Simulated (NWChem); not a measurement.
# Single-point calculation of C2H4O

- system: C2H4O, SMILES C1CO1
- method: SVWN5/3-21G, RKS (NWChem 7.3.0)

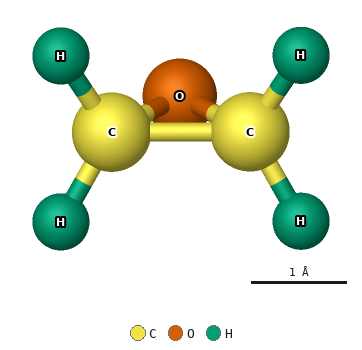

Fig. 1: The input geometry (ball-and-stick view, seen at a tilt). Bond lengths as drawn: C–C 1.46 Å, C–H 1.09 Å and C–O 1.42 Å.

Input file:
```
START mymol
TITLE "C2H4O SVWN5"
memory stack 880 mb heap 220 mb global 1100 mb

GEOMETRY units angstrom noautosym nocenter noautoz
  C    -0.613240   -0.263200   -0.297160
  C     0.641260    0.173900    0.303540
  O    -0.348640    1.110300   -0.079760
  H    -0.627940   -0.575000   -1.338360
  H    -1.387140   -0.693400    0.333440
  H     0.788260    0.064500    1.375040
  H     1.547460    0.182900   -0.296760
END

BASIS spherical bse
  * library 3-21G
END

DFT
  xc slater vwn_5
  grid fine
  convergence energy 1e-08
  iterations 100
  mulliken
  print low
END

TASK dft energy
```

Run on 1 thread of Intel Xeon (Sapphire Rapids), 16 GiB of memory available, shared host.

Run as:
```bash
nwchem mymol.nw > mymol.out
```

Output:
```
Northwest Computational Chemistry Package (NWChem) 7.3.0
             --------------------------------------------------------

           Job information
           ---------------

    nwchem branch   = 7.3.0
    use scalapack   = T
    input           = mymol.nw
    prefix          = mymol.
    data base       = ./mymol.db
    status          = startup
    nproc           =        1

           Memory information
           ------------------

    heap     =     28835834 doubles =      220.0 Mbytes
    stack    =    115343359 doubles =      880.0 Mbytes
    global   =    144179200 doubles =     1100.0 Mbytes (distinct from heap & stack)
    total    =    288358393 doubles =     2200.0 Mbytes
    verify   = yes
    hardfail = no

           Directory information
           ---------------------

  0 permanent = .
  0 scratch   = .

                                NWChem Input Module
                                -------------------

                                    C2H4O SVWN5
                                    -----------

 Scaling coordinates for geometry "geometry" by  1.889725989
 (inverse scale =  0.529177249)

                             Geometry "geometry" -> ""
                             -------------------------

 Output coordinates in angstroms (scale by  1.889725989 to convert to a.u.)

  No.       Tag          Charge          X              Y              Z
 ---- ---------------- ---------- -------------- -------------- --------------
    1 C                    6.0000    -0.61324000    -0.26320000    -0.29716000
    2 C                    6.0000     0.64126000     0.17390000     0.30354000
    3 O                    8.0000    -0.34864000     1.11030000    -0.07976000
    4 H                    1.0000    -0.62794000    -0.57500000    -1.33836000
    5 H                    1.0000    -1.38714000    -0.69340000     0.33344000
    6 H                    1.0000     0.78826000     0.06450000     1.37504000
    7 H                    1.0000     1.54746000     0.18290000    -0.29676000

      Atomic Mass
      -----------

      C                 12.000000
      O                 15.994910
      H                  1.007825

 Effective nuclear repulsion energy (a.u.)      75.7074035816

            Nuclear Dipole moment (a.u.)
            ----------------------------
        X                 Y               Z
 ---------------- ---------------- ----------------
    -4.3470500751    13.8433767019    -0.9948273494

            XYZ format geometry
            -------------------
     7
 geometry
 C                    -0.61324000    -0.26320000    -0.29716000
 C                     0.64126000     0.17390000     0.30354000
 O                    -0.34864000     1.11030000    -0.07976000
 H                    -0.62794000    -0.57500000    -1.33836000
 H                    -1.38714000    -0.69340000     0.33344000
 H                     0.78826000     0.06450000     1.37504000
 H                     1.54746000     0.18290000    -0.29676000

 ==============================================================================
                                internuclear distances
 ------------------------------------------------------------------------------
       center one      |      center two      | atomic units |  angstroms
 ------------------------------------------------------------------------------
    2 C                |   1 C                |     2.75516  |     1.45797
    3 O                |   1 C                |     2.67500  |     1.41555
    3 O                |   2 C                |     2.67492  |     1.41551
    4 H                |   1 C                |     2.05410  |     1.08698
    5 H                |   1 C                |     2.05420  |     1.08704
    6 H                |   2 C                |     2.05424  |     1.08706
    7 H                |   2 C                |     2.05419  |     1.08703
 ------------------------------------------------------------------------------
                         number of included internuclear distances:          7
 ==============================================================================

 ==============================================================================
                                 internuclear angles
 ------------------------------------------------------------------------------
        center 1       |       center 2       |       center 3       |  degrees
 ------------------------------------------------------------------------------
    1 C                |   3 O                |   2 C                |    61.99
    2 C                |   1 C                |   4 H                |   119.49
    2 C                |   1 C                |   5 H                |   119.49
    3 O                |   1 C                |   4 H                |   115.34
    3 O                |   1 C                |   5 H                |   115.34
    4 H                |   1 C                |   5 H                |   115.63
    2 C                |   3 O                |   1 C                |    61.99
    1 C                |   2 C                |   6 H                |   119.49
    1 C                |   2 C                |   7 H                |   119.49
    3 O                |   2 C                |   6 H                |   115.34
    3 O                |   2 C                |   7 H                |   115.34
    6 H                |   2 C                |   7 H                |   115.62
    1 C                |   3 O                |   2 C                |    61.99
 ------------------------------------------------------------------------------
                            number of included internuclear angles:         13
 ==============================================================================

 Summary of "ao basis" -> "" (spherical)
 ------------------------------------------------------------------------------
       Tag                 Description            Shells   Functions and Types
 ---------------- ------------------------------  ------  ---------------------
 *                           3-21G                    on all atoms

                                 NWChem DFT Module
                                 -----------------

                                    C2H4O SVWN5

                      Basis "ao basis" -> "ao basis" (spherical)
                      -----
  [basis functions not shown]

 Summary of "ao basis" -> "ao basis" (spherical)
 ------------------------------------------------------------------------------
       Tag                 Description            Shells   Functions and Types
 ---------------- ------------------------------  ------  ---------------------
 C                           3-21G                   5        9   3s2p
 O                           3-21G                   5        9   3s2p
 H                           3-21G                   2        2   2s

  Caching 1-el integrals
   Time after variat. SCF:      0.1

     ---------------------------------------------
      Total Density - Mulliken Population Analysis
     ---------------------------------------------

    Atom       Charge   Shell Charges
 -----------   ------   -------------------------------------------------------
    1 C    6     6.08   1.99  0.41  1.43  1.01  1.24
    2 C    6     6.08   1.99  0.41  1.43  1.01  1.24
    3 O    8     8.74   1.99  0.44  2.17  1.50  2.65
    4 H    1     0.78   0.43  0.34
    5 H    1     0.78   0.43  0.34
    6 H    1     0.78   0.43  0.34
    7 H    1     0.78   0.43  0.34
   Time prior to 1st pass:      0.1

           Memory utilization after 1st SCF pass:
           Heap Space remaining (MW):        0.00                  62
          Stack Space remaining (MW):      115.34           115342964

   convergence    iter        energy       DeltaE   RMS-Dens  Diis-err    time
 ---------------- ----- ----------------- --------- --------- ---------  ------
 d= 0,ls=0.0,diis     1   -151.5728124233 -2.27D+02  4.27D-02  8.49D-01     0.3
 d= 0,ls=0.0,diis     2   -151.4458571455  1.27D-01  3.13D-02  1.97D+00     0.4
 d= 0,ls=0.0,diis     3   -151.6342467409 -1.88D-01  7.77D-03  1.82D-01     0.5
 d= 0,ls=0.0,diis     4   -151.6478023999 -1.36D-02  3.35D-03  1.57D-02     0.6
 d= 0,ls=0.0,diis     5   -151.6495678775 -1.77D-03  8.11D-04  6.15D-04     0.7
  Resetting Diis
 d= 0,ls=0.0,diis     6   -151.6496512201 -8.33D-05  6.26D-05  6.26D-06     0.8
 d= 0,ls=0.0,diis     7   -151.6496520155 -7.95D-07  4.46D-06  6.42D-09     0.9
 d= 0,ls=0.0,diis     8   -151.6496520162 -7.18D-10  1.97D-06  4.28D-09     1.0

         Total DFT energy =     -151.649652016191
      One electron energy =     -356.757191978363
           Coulomb energy =      148.979883448152
    Exchange-Corr. energy =      -19.579747067561
 Nuclear repulsion energy =       75.707403581580

 Numeric. integr. density =       24.000000186215

     Total iterative time =      1.0s

     ---------------------------------------------
      Total Density - Mulliken Population Analysis
     ---------------------------------------------

    Atom       Charge   Shell Charges
 -----------   ------   -------------------------------------------------------
    1 C    6     6.24   1.98  0.39  1.70  0.99  1.18
    2 C    6     6.24   1.98  0.39  1.70  0.99  1.18
    3 O    8     8.42   1.98  0.43  2.09  1.58  2.33
    4 H    1     0.78   0.46  0.32
    5 H    1     0.78   0.46  0.32
    6 H    1     0.78   0.45  0.32
    7 H    1     0.78   0.46  0.32

     -------------------------------------------
      Total Density - Lowdin Population Analysis
     -------------------------------------------

    Atom       Charge   Shell Charges
 -----------   ------   -------------------------------------------------------
    1 C    6     6.09   1.97  0.42  1.60  0.57  1.52
    2 C    6     6.09   1.97  0.42  1.60  0.57  1.52
    3 O    8     8.22   1.98  0.60  2.06  1.07  2.51
    4 H    1     0.90   0.46  0.44
    5 H    1     0.90   0.46  0.44
    6 H    1     0.90   0.46  0.44
    7 H    1     0.90   0.46  0.44

 Task  times  cpu:        1.0s     wall:        1.0s
 Total times  cpu:        1.0s     wall:        1.0s
```

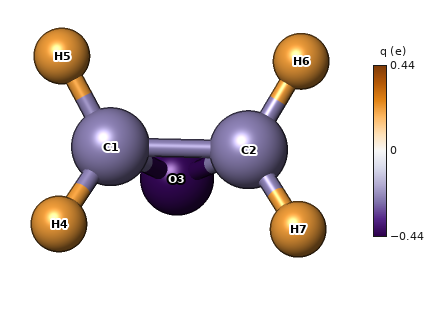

Fig. 2: Mulliken charges, as the colour of each atom (ball-and-stick view, seen at a tilt; atoms are numbered from 1 in the order of the input). By element: C −0.24, O −0.42 and H +0.22 e.

Summary:

| quantity | value |
| --- | --- |
| outcome | converged |
| total energy | −151.649652 hartree |
| wall time | 1.6 s |
| peak memory | 0.11 GiB |
